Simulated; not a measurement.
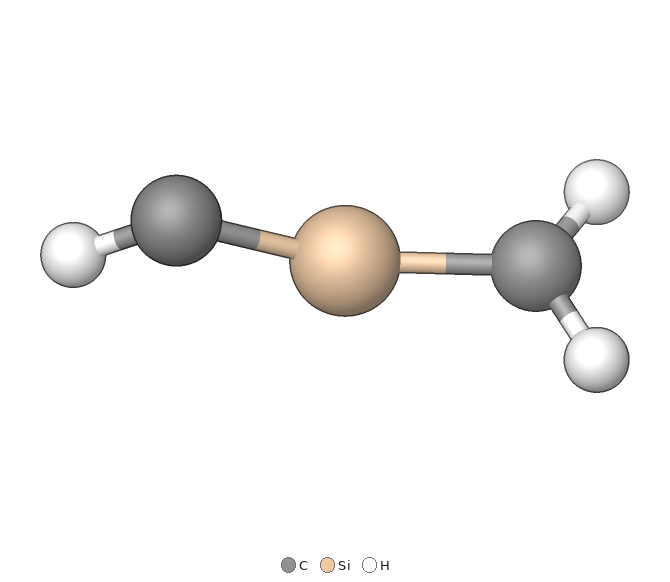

The species has charge −1 and is a spin singlet. The geometry was computed by an optimisation with PBE0-D4/def2-TZVPD. No frequency run is at hand to confirm it as a minimum.

Q: Give the formula.

A: C₂H₃Si⁻, 6 atoms: 2 carbon, 3 hydrogen and 1 silicon.

Q: Count the bonded pairs by element.

A: 3 C–H, 2 C–Si. Sticks follow a distance rule.

Q: How many sets of symmetry-equivalent atoms are there?

A: 5: 1 C, 1 Si, 1 C, 2 H, 1 H.

Q: Which point group does it belong to?

A: Cs.

Cost: the PBE0-D4/def2-TZVPD run behind this (6 atoms in its input) took 24 s (wall time) on 2 threads of Arm Neoverse V2. The host was shared with other jobs. The program was a development build.
